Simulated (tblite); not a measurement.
**CH₂BCl₂InO: polarizability calculation**

- system: CH₂BCl₂InO, multiplicity 3, SMILES [Cl][In]([Cl])[CH]1BO1
- method: GFN2-xTB, U-SCC, ddCOSMO solvent (tblite 0.8.0)

The geometry is that of the parent species in another charge or spin state. The geometry comes from this level: PBE0-D4/def2-TZVP.

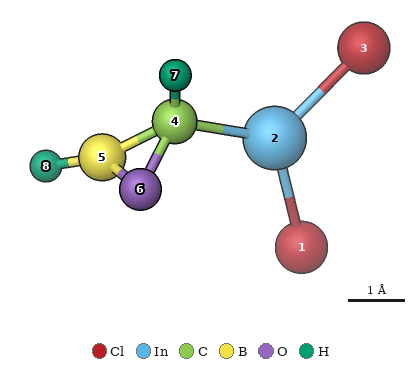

The structure as given in the input (ball-and-stick view, seen at a tilt; atoms are numbered from 1 in the order of the input). Sticks mark near contacts.

## Input (script.py)
```python
"""GFN2-xTB finite-field polarizability"""
import json
import numpy as np
from tblite.interface import Calculator
from tblite.library import ffi
from tblite.interface import symbols_to_numbers

symbols = list(map(str, np.loadtxt("molecule.xyz", skiprows=2, usecols=0, dtype=str, ndmin=1)))
numbers = np.array(symbols_to_numbers(symbols))
positions = np.loadtxt("molecule.xyz", skiprows=2, usecols=(1, 2, 3), ndmin=2) / 0.52917721

def dipole(field):
    calc = Calculator("GFN2-xTB", numbers, positions, charge=0, uhf=2)
    calc.set("verbosity", 0)
    calc.set("accuracy", 0.01)
    calc.add("spin-polarization", 1.0)
    calc.add("ddX-solvation", 37.5, "cosmo")
    calc.add("electric-field", ffi.new("double[3]", list(field)))
    return calc.singlepoint()

F = 0.001  # field step, atomic units
sp = dipole([0.0, 0.0, 0.0])
alpha = np.array([(dipole(F * v).get('dipole') - dipole(-F * v).get('dipole')) / (2 * F) for v in np.eye(3)])
print(f"E = {sp.get('energy'):.8f} Eh")
print("polarizability tensor (bohr^3)")
for row in alpha:
    print("".join(f"{v:12.4f}" for v in row))
w = np.linalg.eigvalsh((alpha + alpha.T) / 2)
print("principal values", np.round(w, 3), " isotropic %.3f" % w.mean())
out = {k: np.asarray(sp.get(k)).tolist() for k in ("energy", "gradient", "charges", "dipole", "orbital-energies", "orbital-occupations")}
out.update(symbols=symbols, positions=(positions * 0.529177210903).tolist(), alpha=alpha.tolist())
json.dump(out, open("results.json", "w"))
```

## File molecule.xyz
```
8
start geometry
Cl    -0.837300    -2.903700     0.751800
In     0.716500    -1.201000     0.521100
Cl     2.909300    -1.893200     0.810500
C      0.164300     0.786100    -0.000600
B     -1.024000     1.136500    -0.868800
O     -1.209600     1.228000     0.442600
H      0.922600     1.539300     0.204600
H     -1.641800     1.308000    -1.861100
```

Launch command:
```bash
python script.py
```

## Log
```
E = -18.75200045 Eh
polarizability tensor (bohr^3)
    265.4573    -15.6108     22.8615
    -15.6450    211.9956    -35.6622
     22.8587    -35.5767     95.3987
principal values [ 83.609 213.7   275.543]  isotropic 190.951
```

## Summary

```json
{"quantity": "outcome", "value": "converged"}
{"quantity": "total energy", "value": "−18.752000 hartree"}
{"quantity": "basis functions", "value": "41"}
{"quantity": "largest force", "value": "5.141 eV/Å"}
{"quantity": "dipole moment", "value": "6.39 D"}
{"quantity": "hardware", "value": "1 thread of AMD EPYC (Zen 5), 192 GiB of memory available, shared host"}
{"quantity": "wall time", "value": "1.2 s"}
{"quantity": "peak memory", "value": "0.11 GiB"}
```
